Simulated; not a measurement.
Run report: TiTe2, single-point calculation

The run: single-point calculation of TiTe2 (P-3m1, 3 atoms in the cell). Method and program: DFT, PBE, plane waves, PAW, no spin polarisation.

The structure was built on a prototype by a generator. The geometry comes from this level: r2scan-rvv10. It belongs to a series of runs on one base structure; here: drawn settings. Figures and captions count atoms from 1; the log counts them from 0 in places.

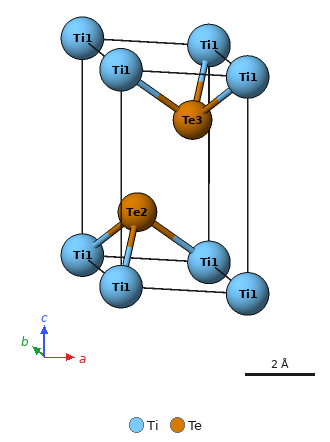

The structure (ball-and-stick view of the cell of the calculation, seen slightly off an axis; atoms are numbered from 1 in the order of the input).

Input:
```yaml
crystal:
  lattice:
    - [3.7908320878, 0.0, 0.0]
    - [-1.8954160439, 3.2829568895, 0.0]
    - [0.0, 0.0, 6.55416263]
  atoms:
    - { symbol: Ti, position: [0.0, 0.0, 0.0] }
    - { symbol: Te, position: [0.3333333333, 0.6666666667, 0.2578174199] }
    - { symbol: Te, position: [0.6666666667, 0.3333333333, 0.7421825801] }
kpoints:
  mp_grid: { grid: [6, 6, 2] }
hamiltonian:
  xc: pbe
scf:
  occupations: { method: fermi_dirac, width: 0.02 }
output:
  optics:
    e_range: [0, 6]
    de: 0.05
    sigma: 0.03
    scissors: 0
    scheme: gaussian
    drude_damping: 0.1
    bands: { spectra_wanted_up_to: 6 }
    kdotp_interpolation: "off"
```

Launched with:
```bash
dft run input.yaml --threads 4 --pin off --max-ram 3686MiB --backend cpu --events-out ev --progress --plain --runs-dir out
```

Output:
```
Engine: dft, aarch64-unknown-linux-gnu
Pseudopotentials: kind: paw
Pseudopotential: Ti, paw, valence charge 12, recommended cutoff 420 eV (normal), Ti.paw
Pseudopotential: Te, paw, valence charge 16, recommended cutoff 420 eV (normal), Te.paw
Functional definition: PBE
  parameter kappa = 0.804
  parameter beta = 0.06672455060314922
  exchange = pbe_x(kappa = kappa, mu = beta*pi^2/3)
  correlation = pbe_c(beta = beta)
Crystal: 3 atoms, lattice volume = 81.567 Å³
Basis set: ecut = 420 eV, 1605 PW (Γ)
Bands: 27, of which v1, the nominal top of the filled ones, is band 22 counted from 1 (21 counted from 0)
Symmetry: 12 space group operations
Space group: P-3m1 (ITA 164), of the structure as read, at distance tolerance 4.3e-5 Å
k-points: 14 of 72
Non-local potential: Ti, projectors of the file, l = 0: 3, l = 1: 2, l = 2: 3, l = 3: 1
Non-local potential: Te, projectors of the file, l = 0: 2, l = 1: 2, l = 2: 2, l = 3: 2
PAW form: soft (Blöchl's): semilocal exchange-correlation on the pseudo side does not see the compensation charge
PAW one-centre angular grid: Ti, 590 points (default); XC on 64 Gauss nodes
PAW one-centre angular grid: Te, 590 points (default); XC on 64 Gauss nodes
Initial density: superposition of atomic densities (neutral atoms: chi_scale 0, normalization atom), corrected by the library's trained network
Initial wavefunctions: pseudopotential atomic-orbital guess
Functional: x = pbe(κ = 0.804, μ = 0.2195149727645171), c = pbe(β = 0.06672455060314922)
SCF iter   1: F=—  HF=-16461.657066 eV  |F-HF|=—  |Δ(HF+E_count)|=         —  Δρ=3.08e-3  dr2=6.87e-3  ethr=1.77e-3  ⟨swp⟩=6.4  Hψ=1737  notcnv=0
preconditioner: auto → LDOS  [insulator: Δε(μ)=0.051 eV  Ē_g=6.280 eV  σ=0.020 eV  W_gap=0.55  n_scr=22 (ndim 8)  ℏωp=16.4 eV  f_vac=0.018  D(μ)=4.02/eV (n_scr^D=36)  ε∞_Penn≈7.9  β→1.0]
SCF iter   2: F=—  HF=-16461.656210 eV  |F-HF|=—  |Δ(HF+E_count)|=   8.55e-4  Δρ=2.10e-3  dr2=6.47e-3  ethr=1.56e-5  ⟨swp⟩=2.3  Hψ=858  notcnv=0  defer=5
SCF iter   3: F=—  HF=-16461.655453 eV  |F-HF|=—  |Δ(HF+E_count)|=   7.57e-4  Δρ=4.47e-4  dr2=2.37e-4  ethr=1.47e-5  ⟨swp⟩=3.0  Hψ=725  notcnv=0  defer=5
SCF iter   4: F=—  HF=-16461.655435 eV  |F-HF|=—  |Δ(HF+E_count)|=   1.87e-5  Δρ=2.86e-4  dr2=6.41e-5  ethr=5.38e-7  ⟨swp⟩=2.0  Hψ=669  notcnv=0  defer=5
SCF iter   5: F=—  HF=-16461.655416 eV  |F-HF|=—  |Δ(HF+E_count)|=   1.86e-5  Δρ=6.41e-5  dr2=4.13e-6  ethr=1.46e-7  ⟨swp⟩=2.0  Hψ=664  notcnv=0  defer=5
SCF iter   6: F=—  HF=-16461.655412 eV  |F-HF|=—  |Δ(HF+E_count)|=   3.84e-6  Δρ=9.05e-6  dr2=6.39e-8  ethr=9.38e-9  ⟨swp⟩=2.6  Hψ=625  notcnv=0  defer=5
SCF iter   7: F=—  HF=-16461.655412 eV  |F-HF|=—  |Δ(HF+E_count)|=   5.76e-9  Δρ=1.50e-6  dr2=1.40e-9  ethr=1.45e-10  ⟨swp⟩=2.0  Hψ=665  notcnv=0  defer=5
SCF iter   8: F=—  HF=-16461.655412 eV  |F-HF|=—  |Δ(HF+E_count)|=   1.29e-9  Δρ=4.21e-7  dr2=2.66e-10  ethr=3.18e-12  ⟨swp⟩=2.0  Hψ=483  notcnv=0  defer=5
SCF iter   9: F=-16461.655412 eV  HF=-16461.655412 eV  |F-HF|=0.00e0  |Δ(HF+E_count)|=  5.09e-11  Δρ=6.64e-8  dr2=2.47e-12  ethr=1.00e-12  ⟨swp⟩=3.6  Hψ=1012  notcnv=0
SCF 1 converged in 9 iterations: F = -16461.655412 eV  dr2 = 2.47e-12
  greatest PAW one-centre occupation: 0.999 electrons in one spin orbital (limit 2), on the Ti atom at site 0 (counted from 0), in its partial waves of l = 0
NSCF: frozen V_eff on 14 k-points
WARN: output.optics: on 5 of the rows wanted, those up to 6.000 eV, the interband eps1 + i eps2 is not bounded in the bands left out, and is left empty along some axis. In full: what the bands over the 34 summed would add to the interband eps1 and eps2 is held between a lower and an upper bound (23 Lanczos steps). eps1_interband and eps2_interband are given on every row as the summed bands alone make them. Along an axis, on a row where the two bounds hold the interband eps1 + i eps2 to 0.5 % of its modulus, its cells (eps1_interband_completed, eps2_interband_completed) are given (a cell that is left empty reads nan in the table and null in the record). The two bounds hold it so along every axis on 116 of the 121 rows up to 6.000 eV; on the other 5, the lowest at 0.300 eV, those cells are left empty along some axis; the steps ended with no row wanted left that a further step could bound, as where the summed bands' own error is too great, or, of a sum inside the cells of its k-points, where these part, or are assumed to part, too far in what the bands left out add (a denser output.optics.nscf_kmesh narrows that). The run works to bound the rows up to 6.000 eV and no higher ones: a row over that energy may be left empty with no warning. To have the run work for it, set output.optics.bands.spectra_wanted_up_to to a higher energy. The weight of the carriers is refused (intraband_term gives the reason, in the table's head and in the record), so that no loss function is formed; output.optics, Limitations, says what can help. Bounded is said of the bands left out alone, which are those that the basis at basis.ecutwfc holds: it says nothing of that cutoff, of the k-point mesh, of what the sum inside its cells errs by (eps2_relative_error), of the factors of all_electron_strengths, nor of how far the SCF is converged
SCF converged after 9 iterations
Free energy (F): -16461.655412 eV
Harris-Foulkes:  -16461.655412 eV  (|F-HF|=0.00e0)
Internal energy: -16461.649913 eV  (E = F + TS)
E sigma→0 (E₀):  -16461.652663 eV
Entropy (-TS):   -0.005499 eV (-1.833 meV/atom)
Fermi energy:    10.100804 eV
--- Per-component energies (eV) ---
  E_band       = -678.830971
  E_kinetic    = 633.118830
  E_local      = -3531.673536  (includes V_loc(G=0)·N_el)
  E_nonlocal   = -611.912398
  E_hartree    = 2046.872461
  E_xc         = -346.437008
  E_vxc        = -330.798055  (∫ρ·V_xc dr)
  E_paw        = -10372.656206  (= ΣΔE_a)
  E_vpaw       = -931.310453  (= ΣTr[D̂ρ^β])
  E_aug_tail   = -0.000249  (compensation charges beyond the density's cutoff)
  E_ewald      = -4278.961807
  E_smearing   = -0.005499  (= −TS)
  E_closure    = 0.000000  (closes the sum)
  Σ components = -16461.655412   (vs F -16461.655412, Δ=0.00e0)
--- Band table (eV; the first three rows and the last of 14) ---
  k-point 0: bands = ["-47.4056", "-26.4865", "-26.4865", "-26.4817", "-26.4817", "-26.4671", "-26.4671", "-26.4655", "-26.4655", "-26.4644", "-26.4625", "-23.6513", "-23.6513", "-23.6448", "-2.3268", "-0.8830", "4.8908", "8.3116", "8.3116", "10.4262", "10.4322", "10.4322", "10.4869", "11.0360", "11.0360", "13.1472", "13.1472"]
  k-point 1: bands = ["-47.4056", "-26.4885", "-26.4885", "-26.4797", "-26.4797", "-26.4671", "-26.4671", "-26.4655", "-26.4655", "-26.4635", "-26.4634", "-23.6514", "-23.6514", "-23.6448", "-1.8920", "-1.5453", "6.6582", "7.4903", "8.3729", "8.3729", "10.4229", "10.4229", "10.7675", "10.7675", "11.0549", "13.5220", "13.5220"]
  k-point 2: bands = ["-47.4050", "-26.4863", "-26.4860", "-26.4827", "-26.4799", "-26.4679", "-26.4666", "-26.4657", "-26.4645", "-26.4631", "-26.4613", "-23.6632", "-23.6535", "-23.6400", "-2.0303", "-0.7368", "5.2565", "7.6335", "8.3470", "8.7790", "9.7393", "10.1245", "10.3397", "11.1019", "11.3222", "12.7446", "13.0874"]
  k-point 13: bands = ["-47.4028", "-26.4888", "-26.4828", "-26.4828", "-26.4773", "-26.4660", "-26.4660", "-26.4649", "-26.4648", "-26.4578", "-26.4578", "-23.6827", "-23.6827", "-23.6237", "-0.3395", "-0.3395", "6.0175", "6.0175", "6.3151", "6.9002", "8.3069", "8.3069", "10.9940", "11.0632", "11.0632", "12.9849", "12.9849"]
```

Summary:

- outcome: converged
- space group (tolerance 0.01 Å): P-3m1 (164)
- electrons treated: 44
- free energy: −16461.6554 eV
- Fermi energy: 10.101 eV
- band gap: none (metallic)
- hardware: 4 threads of Arm Neoverse V1, 24 GiB of memory available, shared host
- wall time: 6.2 s (CPU time 21 s)
- peak memory: 0.4 GiB

Notes:

Settings chosen away from the usual ones: drawn settings. Notes on the run: the optical spectrum is taken on partly filled bands.
